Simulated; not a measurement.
**Molecular dynamics of TiPH3Cl3F (part 1 of 3)**

System: TiPH3Cl3F.
Method: RKS PBE/def2-SVP.

It belongs to a series of runs on one base structure; here: dynamics from the highest image of the converged band. Figures and captions count atoms from 1; the log counts them from 0 in places.

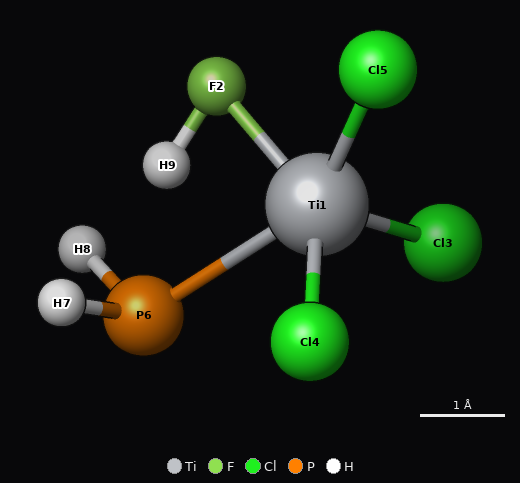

*The starting structure (ball-and-stick view, seen at a tilt; atoms are numbered from 1 in the order of the input). Sticks mark near contacts.*

Bond lengths as drawn: Cl–Ti 2.17 to 2.20 Å, F–H 1.12 Å, F–Ti 2.05 Å, H–P 1.44 to 1.45 Å and P–Ti 2.67 Å.

Input
```yaml
crystal:
  periodic: [false, false, false]
  atoms:
    - { symbol: Ti, position_ang: [-0.311091, -0.195344, -0.179006] }
    - { symbol: F, position_ang: [-0.522043, -1.481576, 1.399234] }
    - { symbol: Cl, position_ang: [1.321021, 1.123191, 0.356006] }
    - { symbol: Cl, position_ang: [-1.499266, 0.7574, -1.760404] }
    - { symbol: Cl, position_ang: [0.486574, -1.918836, -1.285494] }
    - { symbol: P, position_ang: [-2.258603, 0.822654, 1.335737] }
    - { symbol: H, position_ang: [-3.400643, 0.069612, 0.892046] }
    - { symbol: H, position_ang: [-2.264183, 0.257195, 2.669605] }
    - { symbol: H, position_ang: [-1.358867, -0.746397, 1.551974] }
basis:
  gaussian: { orbitals: def2-SVP }
hamiltonian:
  xc: pbe
md:
  timestep: 0.5
  n_steps: 200
  ensemble: nve
  temperature: 100.0
  initial_velocities: maxwell_boltzmann
  seed: 6572
```

Command:
```bash
dft run input.yaml --threads 4 --pin off --max-ram 5120MiB --backend cpu --events-out ev --progress --plain --runs-dir out
```

Output
```
Engine: dft, aarch64-unknown-linux-gnu
Functional definition: PBE
  parameter kappa = 0.804
  parameter beta = 0.06672455060314922
  exchange = pbe_x(kappa = kappa, mu = beta*pi^2/3)
  correlation = pbe_c(beta = beta)
1494 factors; their error is unknown
mean field evaluation 1: about -72693.7503 eV, gradient 3.0e1 eV
mean field evaluation 2: about -72680.0684 eV, gradient 9.5e1 eV
mean field evaluation 4: about -72690.4325 eV, gradient 4.9e1 eV
mean field evaluation 8: about -72695.4534 eV, gradient 1.3e-4 eV
mean field -72695.45343778 eV, -2671.5086390901 hartree, gradient 1.2e-5 eV, S^2 0.000000; 0 other end points of the search recorded, 0 dependent functions left out
the calculation of the forces begins
reference -72695.45353608 eV, -2671.5086427029 hartree; 50, 50 occupied and 82, 82 virtual orbitals, 1494 factors
md step     0: t =     0.00 fs  T =   100.0 K  F+E_penalty+E_count = -72695.45343778 eV  E_kin = 0.090482 eV  conserved = -72695.36295578 eV  (45 SCF iters)
these checks for a lower state are left out or cut short: starts, cluster_reference, orbital_swaps, neighbouring_geometries, increment
1494 factors; their error is unknown
mean field evaluation 16: about -72695.4520 eV, gradient 2.2e-4 eV
mean field -72695.45204326 eV, -2671.5085878425 hartree, gradient 1.2e-5 eV, S^2 0.000000; 0 other end points of the search recorded, 0 dependent functions left out
the calculation of the forces begins
reference -72695.45214154 eV, -2671.5085914544 hartree; 50, 50 occupied and 82, 82 virtual orbitals, 1494 factors
md step     1: t =     0.50 fs  T =    98.5 K  F+E_penalty+E_count = -72695.45204326 eV  E_kin = 0.089110 eV  conserved = -72695.36293287 eV  (34 SCF iters)
[... from here on the SCF iterations and repeated set-up lines of each step are left out, up to the last step ...]
md step     2: t =     1.00 fs  T =    94.2 K  F+E_penalty+E_count = -72695.44815414 eV  E_kin = 0.085268 eV  conserved = -72695.36288585 eV  (35 SCF iters)
md step     3: t =     1.50 fs  T =    88.0 K  F+E_penalty+E_count = -72695.44248694 eV  E_kin = 0.079662 eV  conserved = -72695.36282459 eV  (34 SCF iters)
md step     4: t =     2.00 fs  T =    80.9 K  F+E_penalty+E_count = -72695.43599277 eV  E_kin = 0.073233 eV  conserved = -72695.36276008 eV  (35 SCF iters)
md step     5: t =     2.50 fs  T =    74.0 K  F+E_penalty+E_count = -72695.42968731 eV  E_kin = 0.066986 eV  conserved = -72695.36270147 eV  (35 SCF iters)
md step     6: t =     3.00 fs  T =    68.3 K  F+E_penalty+E_count = -72695.42449721 eV  E_kin = 0.061841 eV  conserved = -72695.36265664 eV  (35 SCF iters)
md step     7: t =     3.50 fs  T =    64.7 K  F+E_penalty+E_count = -72695.42113356 eV  E_kin = 0.058503 eV  conserved = -72695.36263099 eV  (27 SCF iters)
md step     8: t =     4.00 fs  T =    63.4 K  F+E_penalty+E_count = -72695.42000418 eV  E_kin = 0.057377 eV  conserved = -72695.36262734 eV  (28 SCF iters)
md step     9: t =     4.50 fs  T =    64.7 K  F+E_penalty+E_count = -72695.42116632 eV  E_kin = 0.058521 eV  conserved = -72695.36264561 eV  (27 SCF iters)
md step    10: t =     5.00 fs  T =    68.1 K  F+E_penalty+E_count = -72695.42432291 eV  E_kin = 0.061638 eV  conserved = -72695.36268451 eV  (35 SCF iters)
md step    11: t =     5.50 fs  T =    73.1 K  F+E_penalty+E_count = -72695.42885633 eV  E_kin = 0.066117 eV  conserved = -72695.36273886 eV  (35 SCF iters)
md step    12: t =     6.00 fs  T =    78.6 K  F+E_penalty+E_count = -72695.43390766 eV  E_kin = 0.071106 eV  conserved = -72695.36280131 eV  (34 SCF iters)
md step    13: t =     6.50 fs  T =    83.6 K  F+E_penalty+E_count = -72695.43849412 eV  E_kin = 0.075631 eV  conserved = -72695.36286301 eV  (34 SCF iters)
md step    14: t =     7.00 fs  T =    87.0 K  F+E_penalty+E_count = -72695.44165809 eV  E_kin = 0.078744 eV  conserved = -72695.36291379 eV  (34 SCF iters)
md step    15: t =     7.50 fs  T =    88.1 K  F+E_penalty+E_count = -72695.44263367 eV  E_kin = 0.079692 eV  conserved = -72695.36294183 eV  (33 SCF iters)
md step    16: t =     8.00 fs  T =    86.3 K  F+E_penalty+E_count = -72695.44101338 eV  E_kin = 0.078073 eV  conserved = -72695.36293992 eV  (34 SCF iters)
md step    17: t =     8.50 fs  T =    81.7 K  F+E_penalty+E_count = -72695.43686742 eV  E_kin = 0.073963 eV  conserved = -72695.36290473 eV  (34 SCF iters)
md step    18: t =     9.00 fs  T =    75.1 K  F+E_penalty+E_count = -72695.43078866 eV  E_kin = 0.067949 eV  conserved = -72695.36284002 eV  (34 SCF iters)
md step    19: t =     9.50 fs  T =    67.5 K  F+E_penalty+E_count = -72695.42382633 eV  E_kin = 0.061069 eV  conserved = -72695.36275740 eV  (34 SCF iters)
md step    20: t =    10.00 fs  T =    60.4 K  F+E_penalty+E_count = -72695.41729974 eV  E_kin = 0.054625 eV  conserved = -72695.36267464 eV  (34 SCF iters)
md step    21: t =    10.50 fs  T =    55.2 K  F+E_penalty+E_count = -72695.41251940 eV  E_kin = 0.049908 eV  conserved = -72695.36261153 eV  (36 SCF iters)
md step    22: t =    11.00 fs  T =    52.9 K  F+E_penalty+E_count = -72695.41047964 eV  E_kin = 0.047895 eV  conserved = -72695.36258420 eV  (28 SCF iters)
md step    23: t =    11.50 fs  T =    54.2 K  F+E_penalty+E_count = -72695.41161040 eV  E_kin = 0.049010 eV  conserved = -72695.36260006 eV  (28 SCF iters)
md step    24: t =    12.00 fs  T =    58.6 K  F+E_penalty+E_count = -72695.41566549 eV  E_kin = 0.053011 eV  conserved = -72695.36265467 eV  (33 SCF iters)
md step    25: t =    12.50 fs  T =    65.3 K  F+E_penalty+E_count = -72695.42178727 eV  E_kin = 0.059053 eV  conserved = -72695.36273396 eV  (34 SCF iters)
md step    26: t =    13.00 fs  T =    72.8 K  F+E_penalty+E_count = -72695.42872439 eV  E_kin = 0.065906 eV  conserved = -72695.36281846 eV  (20 SCF iters)
md step    27: t =    13.50 fs  T =    79.8 K  F+E_penalty+E_count = -72695.43513432 eV  E_kin = 0.072245 eV  conserved = -72695.36288905 eV  (34 SCF iters)
md step    28: t =    14.00 fs  T =    85.0 K  F+E_penalty+E_count = -72695.43988174 eV  E_kin = 0.076950 eV  conserved = -72695.36293205 eV  (33 SCF iters)
md step    29: t =    14.50 fs  T =    87.7 K  F+E_penalty+E_count = -72695.44225756 eV  E_kin = 0.079316 eV  conserved = -72695.36294189 eV  (35 SCF iters)
md step    30: t =    15.00 fs  T =    87.5 K  F+E_penalty+E_count = -72695.44207762 eV  E_kin = 0.079158 eV  conserved = -72695.36291919 eV  (34 SCF iters)
md step    31: t =    15.50 fs  T =    84.9 K  F+E_penalty+E_count = -72695.43966773 eV  E_kin = 0.076796 eV  conserved = -72695.36287165 eV  (34 SCF iters)
md step    32: t =    16.00 fs  T =    80.6 K  F+E_penalty+E_count = -72695.43575358 eV  E_kin = 0.072944 eV  conserved = -72695.36280960 eV  (34 SCF iters)
md step    33: t =    16.50 fs  T =    75.8 K  F+E_penalty+E_count = -72695.43130181 eV  E_kin = 0.068558 eV  conserved = -72695.36274414 eV  (34 SCF iters)
md step    34: t =    17.00 fs  T =    71.5 K  F+E_penalty+E_count = -72695.42734584 eV  E_kin = 0.064661 eV  conserved = -72695.36268495 eV  (34 SCF iters)
md step    35: t =    17.50 fs  T =    68.7 K  F+E_penalty+E_count = -72695.42482664 eV  E_kin = 0.062187 eV  conserved = -72695.36263973 eV  (34 SCF iters)
md step    36: t =    18.00 fs  T =    68.4 K  F+E_penalty+E_count = -72695.42446462 eV  E_kin = 0.061850 eV  conserved = -72695.36261452 eV  (34 SCF iters)
md step    37: t =    18.50 fs  T =    70.8 K  F+E_penalty+E_count = -72695.42666868 eV  E_kin = 0.064057 eV  conserved = -72695.36261190 eV  (33 SCF iters)
md step    38: t =    19.00 fs  T =    76.1 K  F+E_penalty+E_count = -72695.43149046 eV  E_kin = 0.068858 eV  conserved = -72695.36263203 eV  (21 SCF iters)
md step    39: t =    19.50 fs  T =    83.9 K  F+E_penalty+E_count = -72695.43862071 eV  E_kin = 0.075948 eV  conserved = -72695.36267256 eV  (34 SCF iters)
md step    40: t =    20.00 fs  T =    93.6 K  F+E_penalty+E_count = -72695.44742903 eV  E_kin = 0.084700 eV  conserved = -72695.36272860 eV  (33 SCF iters)
md step    41: t =    20.50 fs  T =   104.2 K  F+E_penalty+E_count = -72695.45704590 eV  E_kin = 0.094253 eV  conserved = -72695.36279242 eV  (33 SCF iters)
md step    42: t =    21.00 fs  T =   114.5 K  F+E_penalty+E_count = -72695.46648600 eV  E_kin = 0.103632 eV  conserved = -72695.36285450 eV  (33 SCF iters)
md step    43: t =    21.50 fs  T =   123.7 K  F+E_penalty+E_count = -72695.47480301 eV  E_kin = 0.111899 eV  conserved = -72695.36290382 eV  (33 SCF iters)
md step    44: t =    22.00 fs  T =   130.8 K  F+E_penalty+E_count = -72695.48126295 eV  E_kin = 0.118333 eV  conserved = -72695.36292993 eV  (35 SCF iters)
md step    45: t =    22.50 fs  T =   135.5 K  F+E_penalty+E_count = -72695.48550822 eV  E_kin = 0.122583 eV  conserved = -72695.36292479 eV  (35 SCF iters)
md step    46: t =    23.00 fs  T =   137.9 K  F+E_penalty+E_count = -72695.48767881 eV  E_kin = 0.124793 eV  conserved = -72695.36288574 eV  (34 SCF iters)
md step    47: t =    23.50 fs  T =   138.8 K  F+E_penalty+E_count = -72695.48844907 eV  E_kin = 0.125632 eV  conserved = -72695.36281674 eV  (34 SCF iters)
md step    48: t =    24.00 fs  T =   139.5 K  F+E_penalty+E_count = -72695.48895302 eV  E_kin = 0.126223 eV  conserved = -72695.36273024 eV  (34 SCF iters)
md step    49: t =    24.50 fs  T =   141.4 K  F+E_penalty+E_count = -72695.49058678 eV  E_kin = 0.127942 eV  conserved = -72695.36264448 eV  (33 SCF iters)
md step    50: t =    25.00 fs  T =   146.0 K  F+E_penalty+E_count = -72695.49472162 eV  E_kin = 0.132142 eV  conserved = -72695.36257983 eV  (33 SCF iters)
md step    51: t =    25.50 fs  T =   154.5 K  F+E_penalty+E_count = -72695.50239195 eV  E_kin = 0.139840 eV  conserved = -72695.36255215 eV  (20 SCF iters)
md step    52: t =    26.00 fs  T =   167.4 K  F+E_penalty+E_count = -72695.51404887 eV  E_kin = 0.151481 eV  conserved = -72695.36256823 eV  (33 SCF iters)
md step    53: t =    26.50 fs  T =   184.4 K  F+E_penalty+E_count = -72695.52945509 eV  E_kin = 0.166831 eV  conserved = -72695.36262378 eV  (33 SCF iters)
md step    54: t =    27.00 fs  T =   204.5 K  F+E_penalty+E_count = -72695.54775446 eV  E_kin = 0.185050 eV  conserved = -72695.36270433 eV  (33 SCF iters)
md step    55: t =    27.50 fs  T =   226.5 K  F+E_penalty+E_count = -72695.56769434 eV  E_kin = 0.204904 eV  conserved = -72695.36279039 eV  (34 SCF iters)
md step    56: t =    28.00 fs  T =   248.7 K  F+E_penalty+E_count = -72695.58792763 eV  E_kin = 0.225065 eV  conserved = -72695.36286308 eV  (33 SCF iters)
md step    57: t =    28.50 fs  T =   270.1 K  F+E_penalty+E_count = -72695.60730658 eV  E_kin = 0.244397 eV  conserved = -72695.36290915 eV  (32 SCF iters)
md step    58: t =    29.00 fs  T =   289.8 K  F+E_penalty+E_count = -72695.62509499 eV  E_kin = 0.262172 eV  conserved = -72695.36292282 eV  (33 SCF iters)
md step    59: t =    29.50 fs  T =   307.4 K  F+E_penalty+E_count = -72695.64106426 eV  E_kin = 0.278158 eV  conserved = -72695.36290583 eV  (34 SCF iters)
md step    60: t =    30.00 fs  T =   323.4 K  F+E_penalty+E_count = -72695.65547428 eV  E_kin = 0.292609 eV  conserved = -72695.36286503 eV  (34 SCF iters)
md step    61: t =    30.50 fs  T =   338.4 K  F+E_penalty+E_count = -72695.66896972 eV  E_kin = 0.306159 eV  conserved = -72695.36281042 eV  (34 SCF iters)
md step    62: t =    31.00 fs  T =   353.3 K  F+E_penalty+E_count = -72695.68242694 eV  E_kin = 0.319675 eV  conserved = -72695.36275162 eV  (34 SCF iters)
md step    63: t =    31.50 fs  T =   369.2 K  F+E_penalty+E_count = -72695.69679261 eV  E_kin = 0.334094 eV  conserved = -72695.36269874 eV  (20 SCF iters)
md step    64: t =    32.00 fs  T =   387.1 K  F+E_penalty+E_count = -72695.71293078 eV  E_kin = 0.350272 eV  conserved = -72695.36265904 eV  (34 SCF iters)
md step    65: t =    32.50 fs  T =   407.7 K  F+E_penalty+E_count = -72695.73150143 eV  E_kin = 0.368864 eV  conserved = -72695.36263712 eV  (32 SCF iters)
md step    66: t =    33.00 fs  T =   431.3 K  F+E_penalty+E_count = -72695.75287582 eV  E_kin = 0.390240 eV  conserved = -72695.36263618 eV  (32 SCF iters)
md step    67: t =    33.50 fs  T =   458.0 K  F+E_penalty+E_count = -72695.77708820 eV  E_kin = 0.414431 eV  conserved = -72695.36265677 eV  (32 SCF iters)
md step    68: t =    34.00 fs  T =   487.5 K  F+E_penalty+E_count = -72695.80382872 eV  E_kin = 0.441132 eV  conserved = -72695.36269670 eV  (32 SCF iters)
md step    69: t =    34.50 fs  T =   519.1 K  F+E_penalty+E_count = -72695.83247830 eV  E_kin = 0.469727 eV  conserved = -72695.36275138 eV  (32 SCF iters)
md step    70: t =    35.00 fs  T =   551.9 K  F+E_penalty+E_count = -72695.86218516 eV  E_kin = 0.499371 eV  conserved = -72695.36281396 eV  (32 SCF iters)
md step    71: t =    35.50 fs  T =   584.8 K  F+E_penalty+E_count = -72695.89198045 eV  E_kin = 0.529106 eV  conserved = -72695.36287490 eV  (32 SCF iters)
md step    72: t =    36.00 fs  T =   616.7 K  F+E_penalty+E_count = -72695.92092743 eV  E_kin = 0.558004 eV  conserved = -72695.36292351 eV  (32 SCF iters)
md step    73: t =    36.50 fs  T =   646.9 K  F+E_penalty+E_count = -72695.94828550 eV  E_kin = 0.585335 eV  conserved = -72695.36295033 eV  (31 SCF iters)
md step    74: t =    37.00 fs  T =   675.0 K  F+E_penalty+E_count = -72695.97365937 eV  E_kin = 0.610711 eV  conserved = -72695.36294866 eV  (31 SCF iters)
md step    75: t =    37.50 fs  T =   700.9 K  F+E_penalty+E_count = -72695.99709960 eV  E_kin = 0.634182 eV  conserved = -72695.36291751 eV  (32 SCF iters)
md step    76: t =    38.00 fs  T =   725.3 K  F+E_penalty+E_count = -72696.01911491 eV  E_kin = 0.656252 eV  conserved = -72695.36286280 eV  (20 SCF iters)
md step    77: t =    38.50 fs  T =   749.1 K  F+E_penalty+E_count = -72696.04057428 eV  E_kin = 0.677776 eV  conserved = -72695.36279817 eV  (31 SCF iters)
md step    78: t =    39.00 fs  T =   773.4 K  F+E_penalty+E_count = -72696.06249895 eV  E_kin = 0.699758 eV  conserved = -72695.36274118 eV  (32 SCF iters)
md step    79: t =    39.50 fs  T =   799.1 K  F+E_penalty+E_count = -72696.08579040 eV  E_kin = 0.723081 eV  conserved = -72695.36270947 eV  (32 SCF iters)
md step    80: t =    40.00 fs  T =   827.0 K  F+E_penalty+E_count = -72696.11096310 eV  E_kin = 0.748248 eV  conserved = -72695.36271468 eV  (32 SCF iters)
md step    81: t =    40.50 fs  T =   856.8 K  F+E_penalty+E_count = -72696.13796756 eV  E_kin = 0.775208 eV  conserved = -72695.36275907 eV  (32 SCF iters)
md step    82: t =    41.00 fs  T =   887.8 K  F+E_penalty+E_count = -72696.16616019 eV  E_kin = 0.803326 eV  conserved = -72695.36283425 eV  (31 SCF iters)
md step    83: t =    41.50 fs  T =   919.0 K  F+E_penalty+E_count = -72696.19443183 eV  E_kin = 0.831507 eV  conserved = -72695.36292477 eV  (32 SCF iters)
md step    84: t =    42.00 fs  T =   948.7 K  F+E_penalty+E_count = -72696.22144916 eV  E_kin = 0.858437 eV  conserved = -72695.36301243 eV  (31 SCF iters)
md step    85: t =    42.50 fs  T =   975.7 K  F+E_penalty+E_count = -72696.24593462 eV  E_kin = 0.882853 eV  conserved = -72695.36308183 eV  (32 SCF iters)
md step    86: t =    43.00 fs  T =   998.9 K  F+E_penalty+E_count = -72696.26690692 eV  E_kin = 0.903783 eV  conserved = -72695.36312359 eV  (32 SCF iters)
md step    87: t =    43.50 fs  T =  1017.5 K  F+E_penalty+E_count = -72696.28383120 eV  E_kin = 0.920697 eV  conserved = -72695.36313384 eV  (32 SCF iters)
md step    88: t =    44.00 fs  T =  1031.8 K  F+E_penalty+E_count = -72696.29667142 eV  E_kin = 0.933555 eV  conserved = -72695.36311660 eV  (32 SCF iters)
md step    89: t =    44.50 fs  T =  1041.9 K  F+E_penalty+E_count = -72696.30584621 eV  E_kin = 0.942769 eV  conserved = -72695.36307704 eV  (31 SCF iters)
```

Time and hardware: the PBE/def2-SVP dynamics run behind this (9 atoms in its input) took 7.8 min (wall time) on 4 threads of Arm Neoverse V1, with a peak memory of 0.23 GiB. The host was shared, and the program was a development build.
